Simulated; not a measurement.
## Geometry relaxation, with input and output: CH₅FNSi

System: CH₅FNSi, multiplicity 2, SMILES C[Si](N)F.
Method: UKS PBE-D4/def2-SVP.

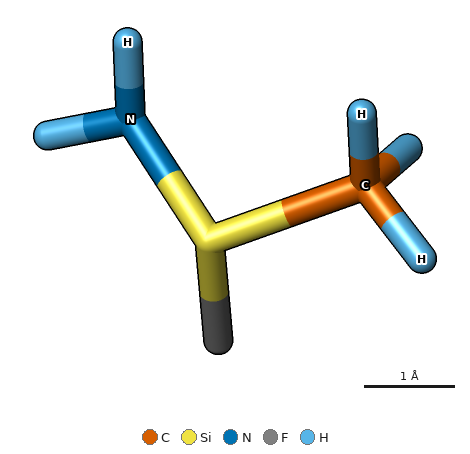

*The input geometry (stick view, seen at a tilt).*

The input
```yaml
crystal:
  periodic: [false, false, false]
  atoms:
    - { symbol: C, position_ang: [-0.515954, 1.057808, -0.663124] }
    - { symbol: Si, position_ang: [0.79754, -0.262827, -0.326878] }
    - { symbol: "N", position_ang: [0.36692, -1.045083, 1.180497] }
    - { symbol: F, position_ang: [0.680162, -1.446892, -1.476546] }
    - { symbol: H, position_ang: [-0.331604, 1.563066, -1.63167] }
    - { symbol: H, position_ang: [-0.508053, 1.830603, 0.132896] }
    - { symbol: H, position_ang: [-1.519094, 0.582061, -0.690586] }
    - { symbol: H, position_ang: [0.228743, -0.442834, 1.999445] }
    - { symbol: H, position_ang: [0.889941, -1.882102, 1.459065] }
magnetization:
  spin_polarized: true
  initial_magnetization: 1
basis:
  gaussian: { orbitals: def2-SVP }
hamiltonian:
  xc: pbe
  dispersion: d4
output:
  forces: true
relax:
  f_tol: 0.003
  max_steps: 120
```

Launched with:
```bash
dft run input.yaml --threads 1 --pin off --max-ram 2560MiB --backend cpu --events-out ev --progress --plain --runs-dir out
```

Log
```
The last accepted step is kept in [file] (removed where the run ends without a failure and the disk answers)
Engine: dft, aarch64-unknown-linux-gnu
Functional definition: PBE
  parameter kappa = 0.804
  parameter beta = 0.06672455060314922
  exchange = pbe_x(kappa = kappa, mu = beta*pi^2/3)
  correlation = pbe_c(beta = beta)
964 factors; their error is unknown
mean field evaluation 1: about -13173.7703 eV, gradient 5.7e1 eV
mean field evaluation 2: about -13132.2747 eV, gradient 9.9e1 eV
mean field evaluation 4: about -13187.3531 eV, gradient 9.3e0 eV
mean field evaluation 8: about -13187.7152 eV, gradient 6.5e-2 eV
mean field evaluation 16: about -13187.6528 eV, gradient 6.5e-5 eV
mean field -13187.65276018 eV, -484.6373000247 hartree, gradient 1.7e-5 eV, S^2 0.751379; 0 other end points of the search recorded, 0 dependent functions left out
the calculation of the forces begins
reference -13187.65279516 eV, -484.6373013102 hartree; 21, 20 occupied and 64, 65 virtual orbitals, 964 factors
relax step   1: F+E_penalty+E_count = -13187.81056286 eV  Δ(F+E_penalty+E_count) = +0.000e0 eV  max|allowed force component| = 2.079e-2 eV/Å  Δτ_max = 0.0000 Å  (30 SCF iters, accepted)
these checks for a lower state are left out or cut short: starts, cluster_reference, orbital_swaps, neighbouring_geometries, increment
964 factors; their error is unknown
mean field -13187.65275793 eV, -484.6372999417 hartree, gradient 2.4e-5 eV, S^2 0.751380; 0 other end points of the search recorded, 0 dependent functions left out
the calculation of the forces begins
reference -13187.65279290 eV, -484.6373012271 hartree; 21, 20 occupied and 64, 65 virtual orbitals, 964 factors
relax step   2: F+E_penalty+E_count = -13187.81058071 eV  Δ(F+E_penalty+E_count) = -1.785e-5 eV  max|allowed force component| = 7.981e-3 eV/Å  Δτ_max = 0.0018 Å  (24 SCF iters, accepted)
these checks for a lower state are left out or cut short: starts, cluster_reference, orbital_swaps, neighbouring_geometries, increment
964 factors; their error is unknown
mean field -13187.65276613 eV, -484.6373002431 hartree, gradient 2.1e-5 eV, S^2 0.751380; 0 other end points of the search recorded, 0 dependent functions left out
the calculation of the forces begins
reference -13187.65280111 eV, -484.6373015286 hartree; 21, 20 occupied and 64, 65 virtual orbitals, 964 factors
relax step   3: F+E_penalty+E_count = -13187.81058833 eV  Δ(F+E_penalty+E_count) = -7.618e-6 eV  max|allowed force component| = 3.706e-3 eV/Å  Δτ_max = 0.0025 Å  (23 SCF iters, accepted)
these checks for a lower state are left out or cut short: starts, cluster_reference, orbital_swaps, neighbouring_geometries, increment
964 factors; their error is unknown
mean field evaluation 32: about -13187.6527 eV, gradient 9.2e-2 eV
mean field -13187.65276972 eV, -484.6373003751 hartree, gradient 1.4e-5 eV, S^2 0.751380; 0 other end points of the search recorded, 0 dependent functions left out
the calculation of the forces begins
reference -13187.65280471 eV, -484.6373016609 hartree; 21, 20 occupied and 64, 65 virtual orbitals, 964 factors
relax step   4: F+E_penalty+E_count = -13187.81059345 eV  Δ(F+E_penalty+E_count) = -5.121e-6 eV  max|allowed force component| = 4.226e-3 eV/Å  Δτ_max = 0.0034 Å  (24 SCF iters, accepted)
these checks for a lower state are left out or cut short: starts, cluster_reference, orbital_swaps, neighbouring_geometries, increment
964 factors; their error is unknown
mean field -13187.65278183 eV, -484.6373008201 hartree, gradient 2.1e-5 eV, S^2 0.751381; 0 other end points of the search recorded, 0 dependent functions left out
the calculation of the forces begins
reference -13187.65281682 eV, -484.6373021062 hartree; 21, 20 occupied and 64, 65 virtual orbitals, 964 factors
relax step   5: F+E_penalty+E_count = -13187.81059774 eV  Δ(F+E_penalty+E_count) = -4.299e-6 eV  max|allowed force component| = 2.400e-3 eV/Å  Δτ_max = 0.0046 Å  (24 SCF iters, accepted)
```

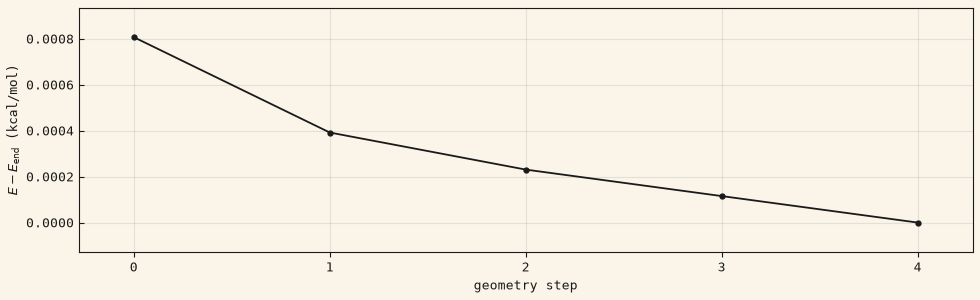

*Progress of the relaxation, step by step (the first geometry is step 0 here and step 1 in the log).*

The energy falls by next to nothing (0.0 kcal/mol) in 4 geometry steps. Largest force component: 0.021 eV/Å at the start, 0.0024 eV/Å at the end. H8 moves most after the best rigid fit: 0.012 Å. By element the largest moves are H 0.012 Å, F 0.004 Å, N 0.002 Å, C 0.001 Å, Si 0.001 Å. (Atoms are counted from 1 in the order of the input.)

```
964 factors; their error is unknown
mean field -13187.65278183 eV, -484.6373008201 hartree, gradient 2.1e-5 eV, S^2 0.751381; 1 other end points of the search recorded, 0 dependent functions left out
the calculation of the forces begins
reference -13187.65281682 eV, -484.6373021062 hartree; 21, 20 occupied and 64, 65 virtual orbitals, 964 factors
Total energy: -13187.81063274 eV, -484.6431017341 hartree
Atom 0 at    -0.516365     1.057445    -0.664213 Å, force    -0.000787    -0.000189    -0.000328 eV/Å
Atom 1 at     0.797101    -0.262544    -0.326355 Å, force     0.001410     0.001481     0.000979 eV/Å
Atom 2 at     0.366409    -1.043456     1.182089 Å, force    -0.001862     0.001867    -0.002273 eV/Å
Atom 3 at     0.677231    -1.447605    -1.473913 Å, force    -0.000167    -0.002400    -0.001319 eV/Å
Atom 4 at    -0.328149     1.567653    -1.629207 Å, force     0.000285     0.000162    -0.000221 eV/Å
Atom 5 at    -0.514366     1.826092     0.135548 Å, force     0.000077     0.000467     0.000632 eV/Å
Atom 6 at    -1.518306     0.579925    -0.699061 Å, force    -0.000237    -0.000015     0.000027 eV/Å
Atom 7 at     0.240322    -0.439535     2.001213 Å, force    -0.000058    -0.000125     0.002314 eV/Å
Atom 8 at     0.884725    -1.884176     1.456999 Å, force     0.001339    -0.001247     0.000189 eV/Å
Dipole moment:    -0.014373     0.205022     0.460487 e Å
```

Trajectory as extended XYZ (Å, eV, eV/Å), 5 frames, from step=1 to step=5
```
9
Properties=species:S:1:pos:R:3:forces:R:3 step=1 energy=-13187.81056
C    -0.5160    1.0578   -0.6631   -0.0004   0.0011  -0.0016
Si    0.7975   -0.2628   -0.3269    0.0025  -0.0032  -0.0067
N     0.3669   -1.0451    1.1805    0.0019  -0.0055   0.0208
F     0.6802   -1.4469   -1.4765   -0.0015   0.0098   0.0096
H    -0.3316    1.5631   -1.6317   -0.0016  -0.0022   0.0044
H    -0.5081    1.8306    0.1329   -0.0002  -0.0057  -0.0039
H    -1.5191    0.5821   -0.6906    0.0025   0.0024  -0.0005
H     0.2287   -0.4428    1.9994    0.0045  -0.0084  -0.0175
H     0.8899   -1.8821    1.4591   -0.0076   0.0118  -0.0048
9
Properties=species:S:1:pos:R:3:forces:R:3 step=2 energy=-13187.81058
C    -0.5158    1.0575   -0.6632    0.0010   0.0016  -0.0013
Si    0.7980   -0.2626   -0.3267   -0.0031  -0.0027  -0.0065
N     0.3667   -1.0447    1.1806    0.0004  -0.0046   0.0080
F     0.6794   -1.4465   -1.4761    0.0011   0.0052   0.0056
H    -0.3313    1.5634   -1.6312   -0.0004  -0.0001   0.0014
H    -0.5088    1.8295    0.1333   -0.0006  -0.0012  -0.0009
H    -1.5188    0.5815   -0.6915    0.0016  -0.0002   0.0000
H     0.2304   -0.4422    1.9992    0.0020  -0.0004  -0.0047
H     0.8887   -1.8822    1.4587   -0.0019   0.0023  -0.0015
9
Properties=species:S:1:pos:R:3:forces:R:3 step=3 energy=-13187.81059
C    -0.5159    1.0575   -0.6635    0.0006  -0.0004  -0.0001
Si    0.7977   -0.2626   -0.3265    0.0000   0.0006  -0.0033
N     0.3667   -1.0445    1.1810   -0.0026  -0.0019  -0.0015
F     0.6788   -1.4465   -1.4755    0.0005   0.0004   0.0013
H    -0.3306    1.5644   -1.6308    0.0006   0.0005  -0.0006
H    -0.5101    1.8287    0.1337   -0.0005   0.0009   0.0011
H    -1.5185    0.5811   -0.6933   -0.0007  -0.0007  -0.0001
H     0.2328   -0.4417    1.9996    0.0003   0.0037   0.0032
H     0.8878   -1.8826    1.4584    0.0017  -0.0030   0.0000
9
Properties=species:S:1:pos:R:3:forces:R:3 step=4 energy=-13187.81059
C    -0.5161    1.0574   -0.6637   -0.0002  -0.0004  -0.0003
Si    0.7975   -0.2626   -0.3265    0.0008   0.0028   0.0003
N     0.3665   -1.0440    1.1814   -0.0027  -0.0003  -0.0033
F     0.6782   -1.4468   -1.4749    0.0002  -0.0029  -0.0017
H    -0.3296    1.5656   -1.6301    0.0005   0.0009  -0.0011
H    -0.5119    1.8276    0.1345   -0.0001   0.0011   0.0012
H    -1.5184    0.5805   -0.6956   -0.0007  -0.0006  -0.0001
H     0.2360   -0.4407    2.0001    0.0000   0.0026   0.0042
H     0.8864   -1.8833    1.4578    0.0022  -0.0032   0.0007
9
Properties=species:S:1:pos:R:3:forces:R:3 step=5 energy=-13187.81060
C    -0.5164    1.0574   -0.6642   -0.0008  -0.0002  -0.0003
Si    0.7971   -0.2625   -0.3264    0.0014   0.0015   0.0010
N     0.3664   -1.0435    1.1821   -0.0019   0.0019  -0.0023
F     0.6772   -1.4476   -1.4739   -0.0002  -0.0024  -0.0013
H    -0.3281    1.5677   -1.6292    0.0003   0.0002  -0.0002
H    -0.5144    1.8261    0.1355    0.0001   0.0005   0.0006
H    -1.5183    0.5799   -0.6991   -0.0002   0.0000   0.0000
H     0.2403   -0.4395    2.0012   -0.0001  -0.0001   0.0023
H     0.8847   -1.8842    1.4570    0.0013  -0.0012   0.0002
```

Results in brief

- outcome: converged
- total energy: −13187.8106 eV
- mean-field energy: −13187.6528 eV
- ⟨S²⟩: 0.751
- largest force (length of the vector) at the end: 0.003 eV/Å
- hardware: 1 thread of Arm Neoverse V1, 24 GiB of memory available, shared host
- wall time: 21 s
- peak memory: 0.16 GiB
